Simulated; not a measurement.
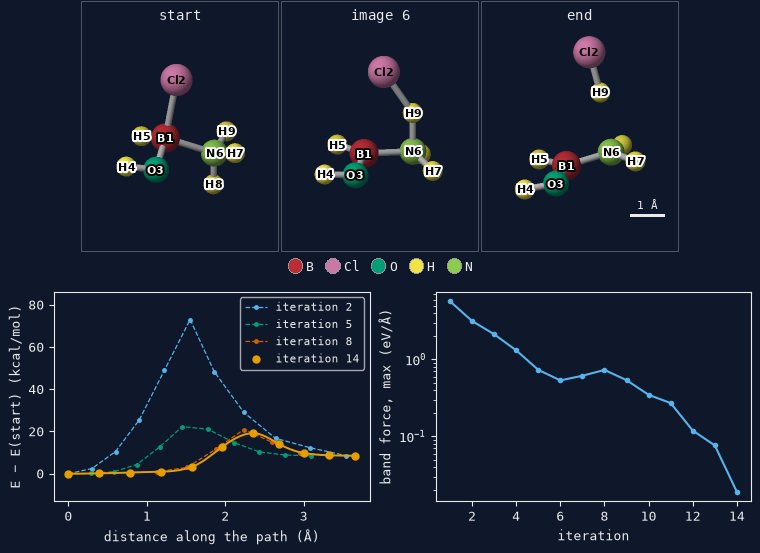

A search for the minimum-energy path of BNH5OCl by the nudged elastic band. Images are numbered from 0 (start) to 10 (end). The plot follows the band through its iterations. A ball-and-stick model, seen at a tilt.

The calculation used an electronic-structure code, RKS PBE0-D4/def2-SVP. Run with 9 movable images; climbing image; force threshold 0.03 eV/Å; iteration limit 60; starting path through a guess of the saddle point.

### Judge this run.

The result is final at these settings. The band converged in 14 iterations. The largest component of the band force went from 5.7 to 0.019 eV/Å. The climbing image converged on the top of the path. Its vibrational analysis gives one imaginary mode (683i cm⁻¹), as a transition state must have. The first iteration put the highest image at 143.8 kcal/mol. Forward barrier 19.2 kcal/mol, backward barrier 10.7 kcal/mol, with image 6 at the top; the reaction energy is +8.5 kcal/mol.

Wall-clock times: PBE0-D4/def2-SVP vibrational analysis, 48 s; PBE0-D4/def2-SVP path search (9 atoms), 3 min. They ran on 2 threads of Arm Neoverse V2. Each time covers all that its run computed. The hosts were shared with other jobs. The program was a development build.
